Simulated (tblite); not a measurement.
## Run report: C6H9B, saddle-point search

- system: C6H9B (trivinylborane), SMILES C=CB(C=C)C=C
- method: GFN2-xTB saddle search (eigenvector following) and harmonic vibrations, gas phase (tblite 0.8.0)

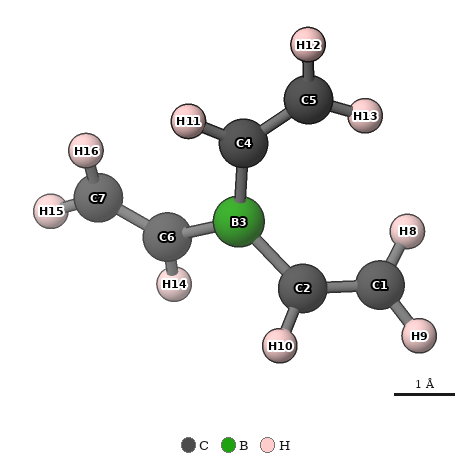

The structure as given in the input (ball-and-stick view, seen at a tilt; atoms are numbered from 1 in the order of the input). Bond lengths as drawn: B–C 1.56 Å, C–C 1.33 Å and C–H 1.08 to 1.09 Å.

**Input**
```
{"job": {"xc": "GFN2-xTB", "basis": "xTB", "kind": "saddle"}, "charge": 0, "multiplicity": 1}
C     -0.968712    -2.109753     1.000990
C     -0.574798    -0.866767     1.245192
B     -0.061008     0.203817     0.237315
C      1.245898    -0.004529    -0.580729
C      1.602136    -1.118008    -1.213253
C     -0.874449     1.528462     0.117506
C     -0.437935     2.669047    -0.412894
H     -0.972145    -2.516581     0.002823
H     -1.335160    -2.767420     1.774431
H     -0.644984    -0.526476     2.276449
H      1.917840     0.843983    -0.670780
H      2.507740    -1.197678    -1.796098
H      0.974261    -1.993118    -1.209699
H     -1.891473     1.528255     0.500069
H     -1.048722     3.558272    -0.466463
H      0.561512     2.768494    -0.804859
```

The first line tells a small driver script what to run in tblite; the rest is the geometry in Å.

Hardware: 1 CPU thread, shared host.

Run as:
```bash
OMP_NUM_THREADS=1 python <driver script> task.json out
```

**Log**
```
step      E/eV     max force
  0    -504.31129   0.0506
  1    -504.31353   0.0764
  2    -504.31367   0.1929
  3    -504.31433   0.0487
  4    -504.31512   0.0663
  5    -504.31603   0.0819
  6    -504.31719   0.0616
  7    -504.31849   0.1087
  8    -504.31994   0.1709
  9    -504.32191   0.1252
 10    -504.32269   0.1813
 11    -504.32537   0.0593
 12    -504.32602   0.1260
 13    -504.32601   0.0293
 14    -504.32653   0.0509
 15    -504.32681   0.0388
 16    -504.32691   0.0057
 17    -504.32692   0.0014
lowest wavenumbers (cm-1): -95.0 63.7 87.1 175.6 178.7 222.2
```

**Trajectory as extended XYZ (Å, eV, eV/Å), 7 of the 12 frames kept, from step=0 to step=17**
```
16
Properties=species:S:1:pos:R:3:forces:R:3 step=0 energy=-504.31129
C    -0.9687   -2.1098    1.0010    0.0120   0.0200  -0.0130
C    -0.5748   -0.8668    1.2452   -0.0050  -0.0170   0.0060
B    -0.0610    0.2038    0.2373    0.0030  -0.0010  -0.0020
C     1.2459   -0.0045   -0.5807   -0.0080   0.0030  -0.0170
C     1.6021   -1.1180   -1.2133   -0.0180   0.0190  -0.0270
C    -0.8744    1.5285    0.1175   -0.0060   0.0040  -0.0010
C    -0.4379    2.6690   -0.4129    0.0070  -0.0100  -0.0050
H    -0.9721   -2.5166    0.0028   -0.0130  -0.0160   0.0020
H    -1.3352   -2.7674    1.7744   -0.0080  -0.0100  -0.0040
H    -0.6450   -0.5265    2.2764   -0.0080   0.0070   0.0100
H     1.9178    0.8440   -0.6708    0.0070   0.0120  -0.0010
H     2.5077   -1.1977   -1.7961    0.0010   0.0130   0.0060
H     0.9743   -1.9931   -1.2097    0.0220  -0.0280   0.0360
H    -1.8915    1.5283    0.5001    0.0060  -0.0010   0.0120
H    -1.0487    3.5583   -0.4665    0.0060   0.0050   0.0060
H     0.5615    2.7685   -0.8049    0.0030   0.0000  -0.0070
16
Properties=species:S:1:pos:R:3:forces:R:3 step=3 energy=-504.31433
C    -0.9565   -2.1287    0.9989    0.0040   0.0100  -0.0130
C    -0.6079   -0.8715    1.2437   -0.0080  -0.0100   0.0130
B    -0.0669    0.2008    0.2520   -0.0050   0.0030   0.0030
C     1.2394   -0.0018   -0.5687    0.0000  -0.0020  -0.0070
C     1.5992   -1.1008   -1.2241   -0.0040   0.0060  -0.0010
C    -0.8550    1.5436    0.1592   -0.0050   0.0290  -0.0050
C    -0.4306    2.6547   -0.4415    0.0120  -0.0270   0.0030
H    -0.8938   -2.5555    0.0105   -0.0040   0.0070   0.0210
H    -1.3540   -2.7813    1.7620   -0.0010  -0.0020  -0.0100
H    -0.7521   -0.5166    2.2637    0.0000  -0.0110  -0.0240
H     1.9133    0.8477   -0.6399   -0.0030   0.0030  -0.0060
H     2.5070   -1.1627   -1.8058   -0.0010   0.0020   0.0040
H     0.9806   -1.9827   -1.2349    0.0100  -0.0070   0.0160
H    -1.8404    1.5830    0.6182    0.0420   0.0060  -0.0080
H    -1.0197    3.5596   -0.4770    0.0080  -0.0010   0.0010
H     0.5373    2.7123   -0.9164   -0.0460  -0.0080   0.0140
16
Properties=species:S:1:pos:R:3:forces:R:3 step=6 energy=-504.31719
C    -0.9353   -2.1463    0.9954    0.0030   0.0090  -0.0130
C    -0.6463   -0.8733    1.2404   -0.0080  -0.0110   0.0120
B    -0.0717    0.2015    0.2708   -0.0060   0.0040   0.0050
C     1.2373   -0.0032   -0.5458    0.0040  -0.0030  -0.0040
C     1.5895   -1.0838   -1.2352   -0.0030   0.0040   0.0050
C    -0.8272    1.5647    0.2067   -0.0030   0.0370  -0.0100
C    -0.4315    2.6385   -0.4767    0.0120  -0.0350   0.0060
H    -0.7884   -2.5895    0.0232   -0.0040   0.0150   0.0270
H    -1.3664   -2.7983    1.7409    0.0000   0.0010  -0.0100
H    -0.8771   -0.5082    2.2408    0.0050  -0.0150  -0.0290
H     1.9261    0.8371   -0.5798   -0.0050  -0.0040  -0.0030
H     2.5043   -1.1374   -1.8067    0.0000   0.0000   0.0020
H     0.9612   -1.9575   -1.2852    0.0070   0.0050   0.0060
H    -1.7648    1.6510    0.7518    0.0480   0.0060  -0.0180
H    -0.9964    3.5593   -0.4949    0.0060  -0.0030  -0.0020
H     0.4865    2.6455   -1.0457   -0.0560  -0.0090   0.0240
16
Properties=species:S:1:pos:R:3:forces:R:3 step=9 energy=-504.32191
C    -0.9439   -2.1496    0.9627   -0.0070  -0.0090   0.0060
C    -0.6635   -0.8796    1.2317    0.0020   0.0100  -0.0020
B    -0.0598    0.2081    0.2948   -0.0160   0.0030   0.0070
C     1.2461    0.0057   -0.5279   -0.0170   0.0160   0.0160
C     1.6013   -1.0769   -1.2115    0.0200  -0.0120  -0.0140
C    -0.7881    1.5870    0.2652   -0.0070   0.0780  -0.0260
C    -0.4525    2.6181   -0.5121    0.0250  -0.0800   0.0170
H    -0.7634   -2.5812   -0.0074   -0.0060  -0.0080  -0.0140
H    -1.4001   -2.8107    1.6851    0.0030   0.0060  -0.0070
H    -0.9301   -0.5286    2.2268    0.0030   0.0040   0.0060
H     1.9279    0.8497   -0.5748    0.0150   0.0280   0.0030
H     2.5112   -1.1279   -1.7912    0.0060   0.0020   0.0030
H     0.9814   -1.9557   -1.2476   -0.0130  -0.0310  -0.0010
H    -1.6597    1.7185    0.9058    0.0860   0.0040  -0.0620
H    -1.0013    3.5486   -0.5158    0.0080   0.0000  -0.0020
H     0.3946    2.5746   -1.1839   -0.1030  -0.0130   0.0700
16
Properties=species:S:1:pos:R:3:forces:R:3 step=10 energy=-504.32269
C    -0.9418   -2.1517    0.9559    0.0020  -0.0040  -0.0130
C    -0.6767   -0.8799    1.2360   -0.0160  -0.0050   0.0220
B    -0.0523    0.2098    0.3149   -0.0190   0.0010   0.0100
C     1.2550    0.0058   -0.5056   -0.0020  -0.0080  -0.0010
C     1.5986   -1.0636   -1.2165    0.0050   0.0080   0.0030
C    -0.7649    1.5965    0.2931    0.0050   0.1590  -0.0870
C    -0.4630    2.5997   -0.5362    0.0210  -0.1590   0.0680
H    -0.7262   -2.5823   -0.0095   -0.0180   0.0180   0.0480
H    -1.4184   -2.8156    1.6632    0.0140   0.0140  -0.0250
H    -0.9781   -0.5311    2.2239    0.0200  -0.0170  -0.0470
H     1.9485    0.8423   -0.5266    0.0040   0.0070   0.0020
H     2.5107   -1.1116   -1.7930    0.0060   0.0030   0.0040
H     0.9669   -1.9332   -1.2803   -0.0030  -0.0070  -0.0020
H    -1.5996    1.7551    0.9769    0.1070   0.0090  -0.0970
H    -1.0032    3.5351   -0.5414    0.0050   0.0010   0.0020
H     0.3445    2.5247   -1.2546   -0.1310  -0.0190   0.1120
16
Properties=species:S:1:pos:R:3:forces:R:3 step=13 energy=-504.32601
C    -0.9425   -2.1534    0.9539    0.0000   0.0000  -0.0020
C    -0.6906   -0.8800    1.2375   -0.0010  -0.0010   0.0010
B    -0.0519    0.2096    0.3275    0.0000   0.0020   0.0020
C     1.2639    0.0021   -0.4790    0.0100  -0.0030  -0.0060
C     1.5975   -1.0448   -1.2271   -0.0090   0.0010   0.0050
C    -0.7440    1.6061    0.3116   -0.0010   0.0170  -0.0060
C    -0.4785    2.5771   -0.5614    0.0050  -0.0170   0.0020
H    -0.7065   -2.5832   -0.0055   -0.0010   0.0020   0.0030
H    -1.4272   -2.8198    1.6521    0.0000   0.0000  -0.0020
H    -1.0095   -0.5326    2.2185    0.0010  -0.0020  -0.0040
H     1.9774    0.8227   -0.4492   -0.0110  -0.0160  -0.0010
H     2.5226   -1.0911   -1.7829   -0.0030  -0.0010   0.0020
H     0.9452   -1.8946   -1.3449    0.0140   0.0190   0.0030
H    -1.5314    1.7994    1.0357    0.0180   0.0010  -0.0130
H    -1.0010    3.5226   -0.5629    0.0020  -0.0020  -0.0020
H     0.2766    2.4599   -1.3239   -0.0230  -0.0020   0.0180
16
Properties=species:S:1:pos:R:3:forces:R:3 step=17 energy=-504.32692
C    -0.9536   -2.1485    0.9364    0.0000   0.0000   0.0000
C    -0.6974   -0.8802    1.2388    0.0000   0.0000   0.0000
B    -0.0392    0.2125    0.3470    0.0000   0.0000   0.0000
C     1.2784    0.0028   -0.4561    0.0000   0.0000   0.0000
C     1.6061   -1.0330   -1.2215    0.0000   0.0000   0.0000
C    -0.7136    1.6172    0.3396    0.0000   0.0010  -0.0010
C    -0.5029    2.5522   -0.5853    0.0000  -0.0010   0.0010
H    -0.7045   -2.5687   -0.0237    0.0000   0.0000   0.0000
H    -1.4540   -2.8195    1.6188    0.0000   0.0000   0.0000
H    -1.0292   -0.5416    2.2183    0.0000   0.0000   0.0000
H     1.9986    0.8160   -0.4083    0.0000   0.0000   0.0000
H     2.5335   -1.0780   -1.7732    0.0000   0.0000   0.0000
H     0.9466   -1.8735   -1.3588    0.0000   0.0000   0.0000
H    -1.4446    1.8446    1.1103    0.0010   0.0000  -0.0010
H    -1.0152    3.5031   -0.5859    0.0000   0.0000   0.0000
H     0.1910    2.3946   -1.3962   -0.0010   0.0000   0.0010
```

**Key numbers**

| quantity | value |
| --- | --- |
| outcome | converged |
| total energy | −504.3269 eV |
| point group | C1 |
| wall time | 4.9 s |
| peak memory | 0.19 GiB |

Hardware: one thread of Arm Neoverse V1. The machine was shared with other jobs.
